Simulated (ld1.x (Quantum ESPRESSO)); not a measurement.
**Pseudopotential generation for Sm: ultrasoft, PBEsol**

Do these settings give a usable potential? It is generated, then checked for transferability, scattering, ghosts and hardness.

The numbers are computed with ld1.x (Quantum ESPRESSO) 7.5 (PBEsol, scalar-relativistic, spin-unpolarised reference atom).

## 1. The design

Typed settings, in words:

| Quantity | Value |
| --- | --- |
| element | samarium (Sm, Z = 62) |
| type | ultrasoft |
| frozen core | [Kr] 4d10 |
| valence charge | 16 |
| reference configuration | 4f6 5s2 5p6 5d0 6s2 6p0 |
| partial waves | 5s (bound): rcut 2.10, rcutus 2.70 bohr; 6s (bound): rcut 2.10, rcutus 2.70 bohr; 5p (bound): rcut 2.20, rcutus 2.60 bohr; 6p (bound, empty): rcut 2.20, rcutus 2.60 bohr; 5d (bound, empty): rcut 2.40, rcutus 2.75 bohr; 5d channel at 0.75 Ry: rcut 2.40, rcutus 2.75 bohr; 4f (bound): rcut 1.35, rcutus 1.70 bohr; 4f channel at 0.4 Ry: rcut 1.35, rcutus 1.70 bohr |
| local potential | all-electron potential smoothed inside 2.10 bohr (lloc = -1) |
| core correction | not asked for |
| augmentation charge | PSQ, radius 1.00 bohr |

## 2. Generating the potential

File Sm.in:

```
 &input
   title='Sm', zed=62., rel=1, dft='PBESOL', iswitch=3,
   config='[Xe] 4f6 5d0 6s2 6p0',
   nld=4, rlderiv=3.00, eminld=-5.0, emaxld=5.0, deld=0.02
 /
 &inputp
   pseudotype=3, tm=.true., lloc=-1, rcloc=2.10,
   nlcc=.false.,
   which_augfun='PSQ', rmatch_augfun=1.00,
   file_pseudopw='Sm.UPF', file_wfcaegen='ae.wfc', file_wfcncgen='nc.wfc', file_beta='beta', file_chi='chi', file_wfcusgen='us.wfc'
 /
8
5S  1  0   2.00   0.00  2.10  2.70  0.0
6S  2  0   2.00   0.00  2.10  2.70  0.0
5P  2  1   6.00   0.00  2.20  2.60  0.0
6P  3  1   0.00   0.00  2.20  2.60  0.0
5D  3  2   0.00   0.00  2.40  2.75  0.0
5D  3  2   0.00   0.75  2.40  2.75  0.0
4F  4  3   6.00   0.00  1.35  1.70  0.0
4F  4  3   0.00   0.40  1.35  1.70  0.0
 &test
   configts(1)='4f6 5s2 5p6 5d0 6s2 6p0'
 /
```

On the command line:

```sh
$ ld1.x < Sm.in > Sm.out
```

What the program wrote to Sm.out (without the banner and most projector matrices):

```text
     Program LD1 v.7.5
     --------------------------- All-electron run ----------------------------

     Sm
     scalar relativistic calculation

     atomic number is 62.00
     dft =PBESOL   lsd =0 sic =0 latt =0  beta=0.20 tr2=1.0E-14
     Exchange-correlation= PBESOL
                           (   1   4  10   8   0   0   0)
     mesh =1259 r(mesh) =  99.27220 a.u. xmin = -7.00 dx = 0.01250
     1 Ry =  13.60569312 eV, c = 137.03599908

     n l     nl                  e(Ry)          e(Ha)          e(eV)
     1 0     1S 1( 2.00)     -3429.4609     -1714.7305    -46660.1929
     2 0     2S 1( 2.00)      -560.4290      -280.2145     -7625.0243
     2 1     2P 1( 6.00)      -499.9710      -249.9855     -6802.4517
     3 0     3S 1( 2.00)      -122.7710       -61.3855     -1670.3848
     3 1     3P 1( 6.00)      -103.8747       -51.9373     -1413.2867
     4 0     4S 1( 2.00)       -24.3776       -12.1888      -331.6737
     4 1     4P 1( 6.00)       -18.1675        -9.0837      -247.1809
     3 2     3D 1(10.00)       -78.2849       -39.1424     -1065.1201
     5 0     5S 1( 2.00)        -3.1824        -1.5912       -43.2991
     5 1     5P 1( 6.00)        -1.7085        -0.8543       -23.2454
     4 2     4D 1(10.00)        -9.4584        -4.7292      -128.6883
     4 3     4F 1( 6.00)        -0.1844        -0.0922        -2.5083
     5 2     5D 1( 0.00)        -0.1249        -0.0624        -1.6991
     6 0     6S 1( 2.00)        -0.2646        -0.1323        -3.6004
     6 1     6P 1( 0.00)        -0.0876        -0.0438        -1.1916

     final scf error:  2.8E-15 reached in  29 iterations

     Etot =  -20847.073605 Ry,  -10423.536802 Ha, -283638.885979 eV

     Ekin =   22284.230085 Ry,   11142.115042 Ha,  303192.396016 eV
     Encl =  -50759.764611 Ry,  -25379.882306 Ha, -690621.780299 eV
     Eh   =    8091.569994 Ry,    4045.784997 Ha,  110091.418222 eV
     Exc  =    -463.109072 Ry,    -231.554536 Ha,   -6300.919916 eV

     normalization and overlap integrals

     s(1S/1S) =  1.000000  <r> =   0.0227  <r2> =    0.0007  r(max) =   0.0144
     s(2S/2S) =  1.000000  <r> =   0.0970  <r2> =    0.0111  r(max) =   0.0819
     s(2P/2P) =  1.000000  <r> =   0.0855  <r2> =    0.0089  r(max) =   0.0662
     s(3S/3S) =  1.000000  <r> =   0.2550  <r2> =    0.0743  r(max) =   0.2341
     s(3P/3P) =  1.000000  <r> =   0.2534  <r2> =    0.0744  r(max) =   0.2283
     s(4S/4S) =  1.000000  <r> =   0.5793  <r2> =    0.3787  r(max) =   0.5408
     s(4P/4P) =  1.000000  <r> =   0.6134  <r2> =    0.4280  r(max) =   0.5615
     s(3D/3D) =  1.000000  <r> =   0.2310  <r2> =    0.0628  r(max) =   0.1869
     s(5S/5S) =  1.000000  <r> =   1.4093  <r2> =    2.2363  r(max) =   1.2654
     s(5P/5P) =  1.000000  <r> =   1.6611  <r2> =    3.1422  r(max) =   1.4339
     s(4D/4D) =  1.000000  <r> =   0.6709  <r2> =    0.5225  r(max) =   0.5903
     s(4F/4F) =  1.000000  <r> =   1.0190  <r2> =    1.4706  r(max) =   0.6129
     s(5D/5D) =  1.000000  <r> =   3.3263  <r2> =   13.9297  r(max) =   2.1660
     s(6S/6S) =  1.000000  <r> =   4.2999  <r2> =   20.9977  r(max) =   3.6615
     s(6P/6P) =  1.000000  <r> =   5.9959  <r2> =   41.4113  r(max) =   4.9425

     ------------------------ End of All-electron run ------------------------

     --------------------- Generating US pseudopotential ---------------------

      Generating local potential from pseudized AE potential:
      Matching radius rcloc =   2.1000

      Local pseudo, rcloc= 2.112 Estimated cut-off energy=     5.62 Ry
      Wfc-us  5S rcutus= 2.712  Estimated cut-off energy=     7.83 Ry
      Wfc-us  6S rcutus= 2.712  Estimated cut-off energy=    15.96 Ry
      Wfc-us  5P rcutus= 2.580  Estimated cut-off energy=    12.78 Ry
      Wfc-us  6P rcutus= 2.580  Estimated cut-off energy=    23.46 Ry
      Wfc-us  5D rcutus= 2.781  Estimated cut-off energy=    14.59 Ry
      Wfc-us  5D rcutus= 2.781  Estimated cut-off energy=    19.38 Ry
      Wfc-us  4F rcutus= 1.687  Estimated cut-off energy=    55.93 Ry
      Wfc-us  4F rcutus= 1.687  Estimated cut-off energy=    75.56 Ry

     Q pseudized with Bessel functions
     Expected ecutrho=     602.2178 due to l1=  2   l2=  3

     ------------------- End of pseudopotential generation -------------------

     [... the all-electron block is printed once more ...]


     Computing logarithmic derivative in   3.01661
     Computing logarithmic derivative in   3.01661
     Computing the partial wave expansion
     R is outside the sphere for l=    0 j= 0.00
     R is outside the sphere for l=    0 j= 0.00
     R is outside the sphere for l=    1 j= 0.00
     R is outside the sphere for l=    1 j= 0.00
     R is outside the sphere for l=    2 j= 0.00
     R is outside the sphere for l=    2 j= 0.00
     R is outside the sphere for l=    3 j= 0.00
     R is outside the sphere for l=    3 j= 0.00

     ---------------------- Testing the pseudopotential ----------------------

     Sm
     scalar relativistic calculation

     atomic number is 62.00   valence charge is 16.00
     dft =PBESOL   lsd =0 sic =0 latt =0  beta=0.20 tr2=1.0E-14
     mesh =1259 r(mesh) =  99.27220 xmin = -7.00 dx = 0.01250

     n l     nl             e AE (Ry)        e PS (Ry)    De AE-PS (Ry)
     4 3     4F   1( 6.00)       -0.18435       -0.18433       -0.00002
     1 0     5S   1( 2.00)       -3.18243       -3.18241       -0.00002
     2 1     5P   1( 6.00)       -1.70850       -1.70848       -0.00002
     3 2     5D   1( 0.00)       -0.12488       -0.12487       -0.00001
     2 0     6S   1( 2.00)       -0.26463       -0.26462       -0.00000
     3 1     6P   1( 0.00)       -0.08758       -0.08758       -0.00000

     eps = 4.9E-15  iter = 13

     Etot =  -20847.073605 Ry,  -10423.536802 Ha, -283638.885979 eV
     Etotps =  -166.751426 Ry,     -83.375713 Ha,   -2268.768735 eV

     Ekin =      37.217206 Ry,      18.608603 Ha,     506.365888 eV
     Encl =    -368.932480 Ry,    -184.466240 Ha,   -5019.582100 eV
     Ehrt =     154.543041 Ry,      77.271520 Ha,    2102.665186 eV
     Ecxc =     -19.790135 Ry,      -9.895067 Ha,    -269.258501 eV
     Epseu=      30.210941 Ry,      15.105471 Ha,     411.040792 eV

     ---------------------- End of pseudopotential test ----------------------
```

Run time: 2.1 s. Hardware: 1 thread of Neoverse-V1, shared host. (Generation and the later configuration tests together.)

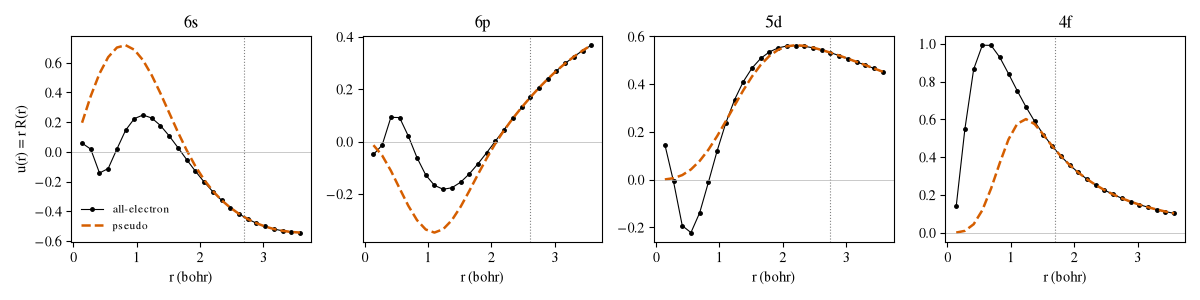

All-electron and pseudo partial waves (6s, 6p, 5d, 4f), with the matching radii dotted. The curves join 26 sampled radii, too few to resolve the innermost nodes.

## 3. Testing the new file in other configurations

File Sm.test.in:

```
 &input
   title='Sm', zed=62., rel=1, dft='PBESOL', iswitch=2,
   config='[Xe] 4f6 5d0 6s2 6p0'
 /
 &test
   file_pseudo='Sm.UPF', nconf=8,
   configts(1)='4f6 5s2 5p6 5d0 6s2 6p0',
   configts(2)='4f6 5s2 5p6 5d0 6s1 6p0',
   configts(3)='4f6 5s2 5p6 5d0 6s0 6p0',
   configts(4)='4f5 5s2 5p6 5d0 6s0 6p0',
   configts(5)='4f6 5s1 5p6 5d0 6s2 6p0',
   configts(6)='4f5 5s2 5p6 5d0 6s2 6p0',
   configts(7)='4f6 5s2 5p6 5d0 6s0 6p2',
   configts(8)='4f6 5s2 5p6 5d1 6s1 6p0'
 /
```

On the command line:

```sh
$ ld1.x < Sm.test.in > Sm.test.out
```

Sm.test.out, the pseudopotential blocks, each with the warnings that came before it:

```text
     ---------------------- Testing the pseudopotential ----------------------

     Sm
     scalar relativistic calculation

     atomic number is 62.00   valence charge is 16.00
     dft =PBESOL   lsd =0 sic =0 latt =0  beta=0.20 tr2=1.0E-14
     mesh =1259 r(mesh) =  99.27220 xmin = -7.00 dx = 0.01250

     n l     nl             e AE (Ry)        e PS (Ry)    De AE-PS (Ry)
     4 3     4F   1( 6.00)       -0.18435       -0.18433       -0.00002
     1 0     5S   1( 2.00)       -3.18243       -3.18241       -0.00002
     2 1     5P   1( 6.00)       -1.70850       -1.70848       -0.00002
     3 2     5D   1( 0.00)       -0.12488       -0.12487       -0.00001
     2 0     6S   1( 2.00)       -0.26463       -0.26462       -0.00000
     3 1     6P   1( 0.00)       -0.08758       -0.08758       -0.00000

     eps = 8.0E-15  iter = 14

     Etot =  -20847.073605 Ry,  -10423.536802 Ha, -283638.885978 eV
     Etotps =  -166.751428 Ry,     -83.375714 Ha,   -2268.768751 eV

     Ekin =      37.217205 Ry,      18.608603 Ha,     506.365875 eV
     Encl =    -368.932480 Ry,    -184.466240 Ha,   -5019.582105 eV
     Ehrt =     154.543041 Ry,      77.271520 Ha,    2102.665190 eV
     Ecxc =     -19.790135 Ry,      -9.895067 Ha,    -269.258501 eV
     Epseu=      30.210941 Ry,      15.105470 Ha,     411.040790 eV

     ---------------------- End of pseudopotential test ----------------------

     ---------------------- Testing the pseudopotential ----------------------

     Sm
     [...]
     n l     nl             e AE (Ry)        e PS (Ry)    De AE-PS (Ry)
     4 3     4F   1( 6.00)       -0.63325       -0.63376        0.00051
     1 0     5S   1( 2.00)       -3.63642       -3.63403       -0.00239
     2 1     5P   1( 6.00)       -2.16131       -2.16061       -0.00070
     3 2     5D   1( 0.00)       -0.53032       -0.53023       -0.00009
     2 0     6S   1( 1.00)       -0.61850       -0.61841       -0.00009
     3 1     6P   1( 0.00)       -0.38770       -0.38766       -0.00004

     eps = 6.4E-15  iter = 13

     Etot =  -20846.635297 Ry,  -10423.317649 Ha, -283632.922500 eV
     Etotps =  -166.312987 Ry,     -83.156493 Ha,   -2262.803459 eV
     dEtot_ae =       0.438308 Ry
     dEtot_ps =       0.438441 Ry,   Delta E=      -0.000133 Ry

     [...]
     ---------------------- End of pseudopotential test ----------------------

     ---------------------- Testing the pseudopotential ----------------------

     Sm
     [...]
     n l     nl             e AE (Ry)        e PS (Ry)    De AE-PS (Ry)
     4 3     4F   1( 6.00)       -1.15663       -1.15770        0.00106
     1 0     5S   1( 2.00)       -4.16597       -4.16002       -0.00596  !
     2 1     5P   1( 6.00)       -2.68645       -2.68472       -0.00173
     3 2     5D   1( 0.00)       -0.99661       -0.99640       -0.00021
     2 0     6S   1( 0.00)       -1.00026       -0.99998       -0.00029
     3 1     6P   1( 0.00)       -0.70976       -0.70964       -0.00012

     eps = 3.6E-15  iter = 12

     Etot =  -20845.827766 Ry,  -10422.913883 Ha, -283621.935472 eV
     Etotps =  -165.505338 Ry,     -82.752669 Ha,   -2251.814841 eV
     dEtot_ae =       1.245839 Ry
     dEtot_ps =       1.246089 Ry,   Delta E=      -0.000250 Ry

     [...]
     ---------------------- End of pseudopotential test ----------------------

     BEWARE! Errors in PS-KS equations
     Warning: n=1, l=0 expected 0 nodes, found 1
     Warning: n=2, l=0 expected 1 nodes, found 4
     Warning: n=2, l=1 expected 0 nodes, found 1
     ---------------------- Testing the pseudopotential ----------------------

     Sm
     [...]
     n l     nl             e AE (Ry)        e PS (Ry)    De AE-PS (Ry)
     4 3     4F   1( 5.00)       -2.38652       -2.59592        0.20941  !
     1 0     5S   1( 2.00)       -5.22810       -5.22810        0.00000
     2 1     5P   1( 6.00)       -3.67708       -3.67708        0.00000
     3 2     5D   1( 0.00)       -1.79381       -1.79381        0.00000
     2 0     6S   1( 0.00)       -1.59950       -1.59950        0.00000
     3 1     6P   1( 0.00)       -1.22444       -1.22444        0.00000

     eps = 4.0E-22  iter =  4

     Etot =  -20844.072443 Ry,  -10422.036221 Ha, -283598.053092 eV
     Etotps =   -45.498303 Ry,     -22.749151 Ha,    -619.035946 eV
     dEtot_ae =       3.001162 Ry
     dEtot_ps =     121.253125 Ry,   Delta E=    -118.251963 Ry

     [...]
     ---------------------- End of pseudopotential test ----------------------
```

5 tests gave no usable energy difference (4f5 5s2 5p6 5d0 6s0 6p0; 4f6 5s1 5p6 5d0 6s2 6p0; 4f5 5s2 5p6 5d0 6s2 6p0; 4f6 5s2 5p6 5d0 6s0 6p2; others); the test run stopped with "negative rho".

Energies count from the reference configuration 4f6 5s2 5p6 5d0 6s2 6p0; the error is all-electron less pseudo.

| valence configuration | charge | ΔE all-electron (eV) | error AE − PS (meV) |
| --- | --- | --- | --- |
| 4f6 5s2 5p6 5d0 6s1 6p0 | +1 | 5.963 | -1.8 |
| 4f6 5s2 5p6 5d0 6s0 6p0 | +2 | 16.951 | -3.4 |

## 4. Logarithmic derivatives

Taken from the files of the generation run. The phase is arctan(r·u′/u) with u = r·R, unwrapped, with energies in Ry. A pole is an energy at which the radial function vanishes at the test radius. The pseudo phase is shifted by a multiple of π to meet the all-electron one at the reference energy. Levels narrower than the energy grid can be missing from the poles. Left out: p, where the overlap operator is not positive , so their phases aren't trusted. The last column is the largest difference on the grid between −1 and +1 Ry.

| channel | radius (bohr) | reference (Ry) | poles AE | poles PS | window around the reference with phases within 0.05 rad (Ry) | largest difference near zero (rad) |
| --- | --- | --- | --- | --- | --- | --- |
| s | 3.02 | -0.26 | -3.13, 2.50 | -3.13, 2.55 | below 4.9 | 0.002 |
| d | 3.02 | -0.12 | 0.68 | 0.68 | below 2.7 | 0.000 |
| f | 3.02 | -0.18 | -0.14, 3.34 | -0.14, 3.36 | the whole range | 0.000 |

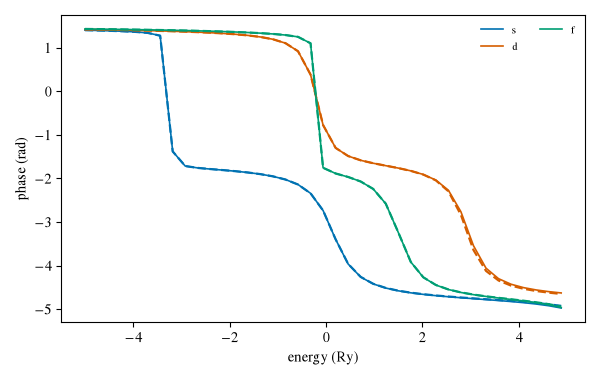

All-electron (solid) and pseudo (dashed) phases against energy.

## 5. Cutoff and ghost test in a Bessel basis

This step uses the generator's waves and projectors in a separate script. Basis: spherical Bessel functions vanishing at 20 bohr, q² up to the cutoff; potential fixed at the reference.

No cutoffs are read. The overlap operator is not positive in p (lowest eigenvalue -0.112), so the test is not defined there. The ghost test is not conclusive.

## 6. Outcome

| quantity | value |
| --- | --- |
| cutoffs | not determined |
| bound ghosts | not determined |
| largest test error (AE − PS) | -3.4 meV, for 4f6 5s2 5p6 5d0 6s0 6p0 (5 tests unsolved) |
| largest phase difference near zero energy, channels read | 0.002 rad |
| lowest eigenvalue of the overlap (Bessel basis) | -0.112 (p) |
| density cutoff estimated by the generator | 602 Ry |

The overlap operator is not positive definite in p, so a plane-wave run would break down once the basis is large enough. By total energies transferability is very good where solved: the largest error is 3.4 meV on 17.0 eV, for 4f6 5s2 5p6 5d0 6s0 6p0. The test run broke off, so later configurations gave nothing; the verdict rests on few tests. No cutoffs are read. Ghosts could not be judged. Near zero energy the phases of the channels with partial waves that could be evaluated agree within 0.002 rad. All of this concerns the isolated atom, not yet a solid.
